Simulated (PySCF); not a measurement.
## C$_{5}$H$_{6}$F$_{3}$NO: NMR shielding calculation

The run: NMR shielding calculation of C$_{5}$H$_{6}$F$_{3}$NO. Method and program: GIAO PBE0/pcSseg-1 NMR shielding, non-relativistic, gas phase (PySCF 2.14.0).

The geometry comes from this level: GFN2-xTB. Figures and captions count atoms from 1; the log counts them from 0 in places.

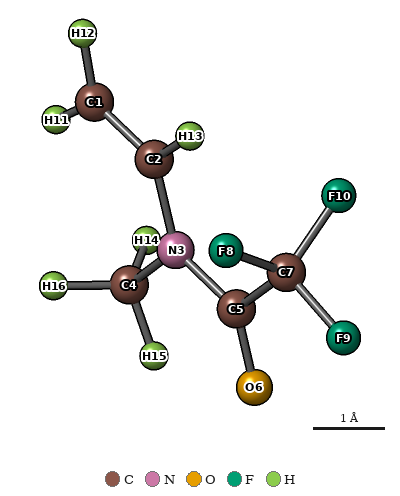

The structure (ball-and-stick view, seen at a tilt; atoms are numbered from 1 in the order of the input). Bond lengths as drawn: C–C 1.33 to 1.55 Å, C–F 1.33 to 1.35 Å, C–H 1.07 to 1.09 Å, C–N 1.35 to 1.45 Å and C–O 1.21 Å.

The input:
```
{"job": {"kind": "nmr", "xc": "PBE0", "basis": "pcSseg-1", "pop": false}, "charge": 0, "multiplicity": 1}
C      1.846258    -1.357006    -0.014100
C      0.592166    -0.948520     0.118411
N      0.148142     0.350454    -0.130808
C      1.123480     1.334393    -0.565880
C     -1.126481     0.777049    -0.001753
O     -1.501110     1.906228    -0.222209
C     -2.180167    -0.266065     0.465214
F     -1.906626    -0.777568     1.679253
F     -3.378242     0.299927     0.545082
F     -2.294286    -1.307940    -0.378409
H      2.655937    -0.725990    -0.329553
H      2.093857    -2.379692     0.201259
H     -0.159610    -1.648626     0.440735
H      1.576906     1.017774    -1.504768
H      0.607597     2.280945    -0.712168
H      1.894582     1.453579     0.194733
```

The first line tells a small driver script what to run in PySCF; the rest is the geometry in Å.

Launched with:
```bash
OMP_NUM_THREADS=1 python <driver script> task.json out
```

Output:
```
coarse grid: 14560 points
cycle   1  E = -622.5569204637  dE =  1.866e+00  |g| = 1.250e+00  |ddm| = 3.629e+00
cycle   2  E = -621.5685008334  dE =  9.884e-01  |g| = 2.636e+00  |ddm| = 2.762e+00
cycle   3  E = -622.8200568984  dE = -1.252e+00  |g| = 3.486e-01  |ddm| = 2.208e+00
cycle   4  E = -622.8394000668  dE = -1.934e-02  |g| = 1.580e-01  |ddm| = 3.442e-01
cycle   5  E = -622.8436893416  dE = -4.289e-03  |g| = 2.883e-02  |ddm| = 1.124e-01
cycle   6  E = -622.8438601462  dE = -1.708e-04  |g| = 9.150e-03  |ddm| = 2.461e-02
cycle   7  E = -622.8438756481  dE = -1.550e-05  |g| = 2.479e-03  |ddm| = 5.645e-03
cycle   8  E = -622.8438767409  dE = -1.093e-06  |g| = 6.912e-04  |ddm| = 2.219e-03
final grid: 145288 points
cycle   9  E = -622.9317075714  dE = -4.798e-05  |g| = 1.235e-02  |ddm| = 3.563e-02
cycle  10  E = -622.9316258594  dE =  8.171e-05  |g| = 2.409e-02  |ddm| = 2.505e-02
cycle  11  E = -622.9317372893  dE = -1.114e-04  |g| = 2.875e-03  |ddm| = 1.798e-02
cycle  12  E = -622.9317389209  dE = -1.632e-06  |g| = 4.126e-04  |ddm| = 2.001e-03
cycle  13  E = -622.9317389441  dE = -2.314e-08  |g| = 1.971e-04  |ddm| = 4.262e-04
cycle  14  E = -622.9317389520  dE = -7.949e-09  |g| = 6.274e-05  |ddm| = 1.901e-04
cycle  15  E = -622.9317389529  dE = -8.347e-10  |g| = 1.735e-05  |ddm| = 5.279e-05
```

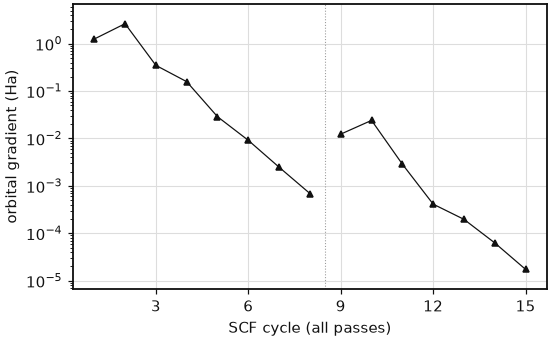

Convergence of the self-consistent field: orbital gradient against the SCF cycle. The dotted line marks the change from a coarse to the final integration grid. The first 8 cycles use a coarse grid, the final grid takes over at cycle 9, and the field converges after 15 cycles in all.

```
converged SCF energy = -622.9317389529

GIAO shielding tensors (ppm)
atom      isotropic    diamagn.    paramagn.     s11        s22        s33       span
  0 C       86.889     255.663    -168.774     -1.604     88.884    173.387    174.992
  1 C       47.350     255.001    -207.651    -61.388     64.515    138.924    200.312
  2 N      108.088     335.744    -227.656     20.449    129.645    174.170    153.721
  3 C      156.855     247.354     -90.500    131.093    157.760    181.711     50.618
  4 C       27.196     248.022    -220.826    -64.343     67.462     78.468    142.811
  5 O     -103.196     397.760    -500.956   -433.378   -217.208    340.999    774.376
  6 C       60.566     245.761    -185.194     47.182     53.436     81.082     33.900
  7 F      248.710     475.232    -226.523    163.670    247.210    335.248    171.578
  8 F      257.879     465.751    -207.872    184.249    256.059    333.329    149.080
  9 F      248.698     475.169    -226.471    163.651    247.273    335.168    171.517
 10 H       27.022      32.135      -5.114     24.500     24.766     31.800      7.300
 11 H       27.024      29.524      -2.500     24.930     25.737     30.406      5.476
 12 H       24.250      32.893      -8.643     19.917     21.819     31.013     11.096
 13 H       29.155      30.551      -1.395     25.087     26.669     35.710     10.623
 14 H       26.741      30.343      -3.602     20.999     27.975     31.249     10.250
 15 H       29.159      30.582      -1.423     25.090     26.666     35.722     10.632
```

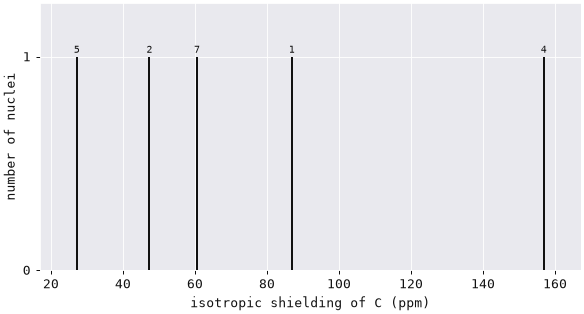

Isotropic shieldings of the carbon nuclei in this fixed geometry, labelled by atom number; shielding grows to the right, so chemical shift grows to the left. The least shielded is C5 (27.2 ppm), the most shielded C4 (156.9 ppm).

Summary:

| quantity | value |
| --- | --- |
| outcome | converged |
| total energy | −622.931739 hartree |
| HOMO | −7.25 eV |
| LUMO | −1.05 eV |
| dipole moment | 3.62 D |
| isotropic shielding, C | 27.2 to 156.9 ppm |
| isotropic shielding, N | 108.1 ppm |
| isotropic shielding, O | −103.2 ppm |
| isotropic shielding, F | 248.7 to 257.9 ppm |
| isotropic shielding, H | 24.2 to 29.2 ppm |
| hardware | 1 CPU thread, shared host |
| wall time | 33 s |
| peak memory | 0.82 GiB |

Hardware: one thread of Arm Neoverse V1. The machine was shared with other jobs.
